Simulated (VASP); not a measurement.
# Run report: SnTe, single-point calculation

System: SnTe (2 atoms in the cell).
Method: DFT, plane waves, PAW, settings varied from a PBE run (VASP 6.6.1).

The structure was built on a prototype by a generator. The geometry comes from this level: r2SCAN (a point of a series of strains).

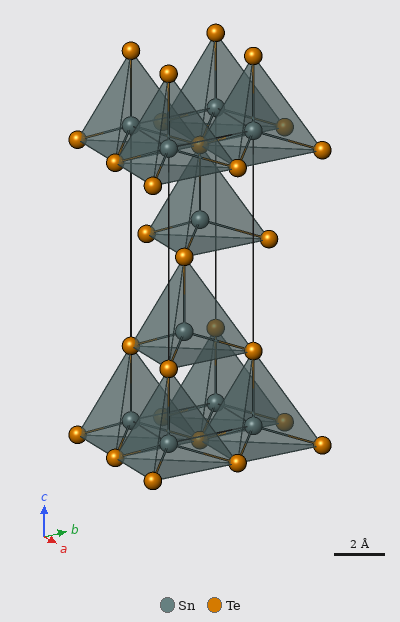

Figure 1. The structure (polyhedral view of the cell 3 times as large as that of the calculation, set on its symmetry axes, seen slightly off an axis; polyhedra are completed across the faces of the cell).

### INCAR
```
ENCUT = 520.000000
SIGMA = 0.020000
EDIFF = 1.00e-07
GGA = PE
PREC = Accurate
IBRION = -1
ISIF = 2
ISMEAR = -1
NSW = 0
LASPH = .TRUE.
LCHARG = .FALSE.
LWAVE = .FALSE.
LREAL = .FALSE.
NBANDS = 12
NELM = 51
```

### KPOINTS
```
KPOINTS created by Atomic Simulation Environment
0
Gamma
6 6 6
0 0 0
```

### POSCAR
```
Sn Te
 1.0000000000000000
    -0.0477864535000000    3.5361975556999998    3.5361975556999998
     3.5361975556999998   -0.0477864535000000    3.5361975556999998
     3.5361975556999998    3.5361975556999998   -0.0477864535000000
 Sn  Te
   1   1
Cartesian
 -0.0111157901453080 -0.0111157901453080 -0.0111157901453080
  1.7672679546203081  1.7672679546203081  1.7672679546203081
```

Launch command:
```bash
mpirun -np 1 vasp_std
```

### OSZICAR
```
N       E                     dE             d eps       ncg     rms          rms(c)
DAV:   1     0.120436337240E+03    0.12044E+03   -0.95034E+03   768   0.170E+03
DAV:   2     0.503451401310E+01   -0.11540E+03   -0.11451E+03   796   0.351E+02
DAV:   3    -0.673570578205E+01   -0.11770E+02   -0.11440E+02   936   0.109E+02
DAV:   4    -0.717263080029E+01   -0.43693E+00   -0.43674E+00   944   0.216E+01
DAV:   5    -0.718603671927E+01   -0.13406E-01   -0.13405E-01  1132   0.373E+00    0.487E+00
DAV:   6    -0.705503153200E+01    0.13101E+00   -0.41352E-01   896   0.375E+00    0.323E+00
DAV:   7    -0.705111928563E+01    0.39122E-02   -0.93478E-02   964   0.150E+00    0.102E+00
DAV:   8    -0.705214674960E+01   -0.10275E-02   -0.11058E-02   912   0.917E-01    0.247E-01
DAV:   9    -0.705294186043E+01   -0.79511E-03   -0.20715E-03   944   0.359E-01    0.782E-02
DAV:  10    -0.705305947395E+01   -0.11761E-03   -0.27234E-04   876   0.113E-01    0.403E-02
DAV:  11    -0.705320380241E+01   -0.14433E-03   -0.25706E-04   844   0.860E-02    0.353E-02
DAV:  12    -0.705320428181E+01   -0.47940E-06   -0.83221E-06   988   0.223E-02    0.116E-02
DAV:  13    -0.705320584451E+01   -0.15627E-05   -0.50210E-06   868   0.118E-02    0.438E-03
DAV:  14    -0.705320612602E+01   -0.28151E-06   -0.32600E-07   892   0.608E-03    0.453E-03
DAV:  15    -0.705320626681E+01   -0.14079E-06   -0.23552E-08   628   0.141E-03    0.270E-03
DAV:  16    -0.705320633805E+01   -0.71237E-07   -0.39608E-08   508   0.169E-03
   1 F= -.70532063E+01 E0= -.70531498E+01  d E =-.113140E-03
```

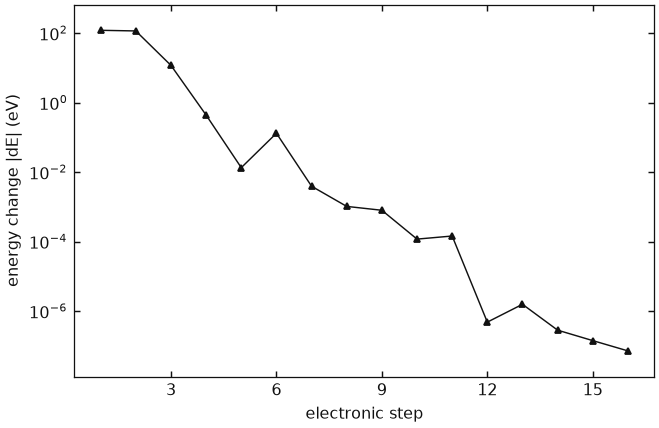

Figure 2. Convergence of the self-consistent field: energy change |dE| against the electronic step. It takes 16 electronic steps. The density is held fixed in the first few steps, and dE rises again when its update begins.

### Parts of OUTCAR
```
k-points           NKPTS =     32   k-points in BZ     NKDIM =     32   number of bands    NBANDS=     12

   NELECT =      20.0000    total number of electrons

   dimension x,y,z NGX =    40 NGY =   40 NGZ =   40
   dimension x,y,z NGXF=    80 NGYF=   80 NGZF=   80

  energy-cutoff  :      520.00
  volume of cell :       90.23
      direct lattice vectors                 reciprocal lattice vectors
    -0.047786453  3.536197556  3.536197556    -0.138560506  0.140458596  0.140458596
     3.536197556 -0.047786453  3.536197556     0.140458596 -0.138560506  0.140458596
     3.536197556  3.536197556 -0.047786453     0.140458596  0.140458596 -0.138560506

 k-points in reciprocal lattice and weights: KPOINTS created by Atomic Simulation Env
   0.00000000  0.00000000  0.00000000       0.005
   0.16666667  0.00000000  0.00000000       0.028
   0.33333333  0.00000000 -0.00000000       0.028
   0.50000000  0.00000000  0.00000000       0.014
   0.16666667  0.16666667  0.00000000       0.028
   0.33333333  0.16666667 -0.00000000       0.056
   0.50000000  0.16666667  0.00000000       0.056
  -0.33333333  0.16666667  0.00000000       0.056
  -0.16666667  0.16666667  0.00000000       0.028
   0.33333333  0.33333333  0.00000000       0.028
   0.50000000  0.33333333  0.00000000       0.056
  -0.33333333  0.33333333  0.00000000       0.028
   0.50000000  0.50000000  0.00000000       0.014
   0.16666667  0.16666667  0.16666667       0.009
   0.33333333  0.16666667  0.16666667       0.028
   0.50000000  0.16666667  0.16666667       0.028
  -0.33333333  0.16666667  0.16666667       0.028
  -0.16666667  0.16666667  0.16666667       0.028
   0.33333333  0.33333333  0.16666667       0.028
   0.50000000  0.33333333  0.16666667       0.056
  -0.33333333  0.33333333  0.16666667       0.056
  -0.16666667  0.33333333  0.16666667       0.056
   0.50000000  0.50000000  0.16666667       0.028
  -0.33333333  0.50000000  0.16666667       0.056
  -0.16666667  0.50000000  0.16666667       0.028
  -0.33333333 -0.33333333  0.16666667       0.028
   0.33333333  0.33333333  0.33333333       0.009
   0.50000000  0.33333333  0.33333333       0.028
  -0.33333333  0.33333333  0.33333333       0.028
   0.50000000  0.50000000  0.33333333       0.028
  -0.33333333  0.50000000  0.33333333       0.028
   0.50000000  0.50000000  0.50000000       0.005

 E-fermi :   3.5291

 k-point     1 :       0.0000    0.0000    0.0000
  band No.  band energies     occupation
      1     -18.2544      2.00000
      2     -18.2538      2.00000
      3     -18.2538      2.00000
      4     -18.2427      2.00000
      5     -18.2427      2.00000
      6      -8.1944      2.00000
      7      -1.5105      2.00000
      8       1.4916      2.00000
      9       1.4916      2.00000
     10       1.5881      2.00000
     11       4.5179      0.00000
     12       4.5184      0.00000

 k-point     2 :       0.1667    0.0000    0.0000
  band No.  band energies     occupation
      1     -18.2544      2.00000
      2     -18.2538      2.00000
      3     -18.2534      2.00000
      4     -18.2427      2.00000
      5     -18.2426      2.00000
      6      -8.0707      2.00000
      7      -2.1235      2.00000
      8       1.3253      2.00000
      9       1.4035      2.00000
     10       1.6665      2.00000
     11       4.7828      0.00000
     12       4.8096      0.00000

 k-point     3 :       0.3333    0.0000   -0.0000
  band No.  band energies     occupation
      1     -18.2551      2.00000
      2     -18.2530      2.00000
      3     -18.2526      2.00000
      4     -18.2426      2.00000
      5     -18.2425      2.00000
      6      -7.7816      2.00000
      7      -3.1133      2.00000
      8       1.0577      2.00000
      9       1.1263      2.00000
     10       1.5975      2.00000
     11       5.2239      0.00000
     12       5.2520      0.00000

 k-point     4 :       0.5000    0.0000    0.0000
  band No.  band energies     occupation
      1     -18.2555      2.00000
      2     -18.2527      2.00000
      3     -18.2523      2.00000
      4     -18.2425      2.00000
      5     -18.2424      2.00000
      6      -7.6064      2.00000
      7      -3.5681      2.00000
      8       0.9452      2.00000
      9       1.0098      2.00000
     10       1.5018      2.00000
     11       5.3480      0.00000
     12       5.3962      0.00000

 k-point     5 :       0.1667    0.1667    0.0000
  band No.  band energies     occupation
      1     -18.2552      2.00000
      2     -18.2533      2.00000
      3     -18.2529      2.00000
      4     -18.2429      2.00000
      5     -18.2424      2.00000
      6      -8.0264      2.00000
      7      -2.2630      2.00000
      8       1.0565      2.00000
      9       1.1286      2.00000
     10       2.2234      2.00000
     11       4.0937      0.00000
     12       5.2696      0.00000

 [... the levels of 26 k-points are left out ...]

 k-point    32 :       0.5000    0.5000    0.5000
  band No.  band energies     occupation
      1     -18.2564      2.00000
      2     -18.2520      2.00000
      3     -18.2520      2.00000
      4     -18.2425      2.00000
      5     -18.2425      2.00000
      6      -7.5789      2.00000
      7      -3.5292      2.00000
      8       0.9121      2.00000
      9       0.9121      2.00000
     10       1.3494      2.00000
     11       5.3262      0.00000
     12       5.3262      0.00000

  Total        0.6070861      0.6070861      0.6070861     -0.0912438     -0.0912438     -0.0912438
  in kB       10.7796978     10.7796978     10.7796978     -1.6201669     -1.6201669     -1.6201669
  external PRESSURE =      10.7796978 kB  Pullay stress =       0.0000000 kB

 POSITION                                       TOTAL-FORCE (eV/Angst)
 -----------------------------------------------------------------------------------
      7.01349      7.01349      7.01349        -0.002583     -0.002583     -0.002583
      1.76727      1.76727      1.76727         0.002583      0.002583      0.002583
 -----------------------------------------------------------------------------------
    total drift:                                0.000328      0.000328      0.000328

  FREE ENERGIE OF THE ION-ELECTRON SYSTEM (eV)
  ---------------------------------------------------
  free  energy   TOTEN  =        -7.0532063380 eV

  energy  without entropy=       -7.0530931984  energy(sigma->0) =       -7.05314977
```

### Key numbers

| quantity | value |
| --- | --- |
| outcome | converged |
| space group (tolerance 0.01 Å) | R3m (160) |
| electrons treated | 20 |
| free energy | −7.0532 eV |
| Fermi energy | 3.529 eV |
| band gap | 0.19 eV |
| pressure | 1.08 GPa |
| largest force (length of the vector) | 0.004 eV/Å |
| hardware | 1 CPU thread, shared host |
| wall time | 48 s |
| peak memory | 0.25 GiB |

### Notes

Settings chosen away from the usual ones: NBANDS changed; NELM = 51.

Hardware used: one MPI rank of Intel Xeon Platinum 8488C. The machine was shared with other jobs.
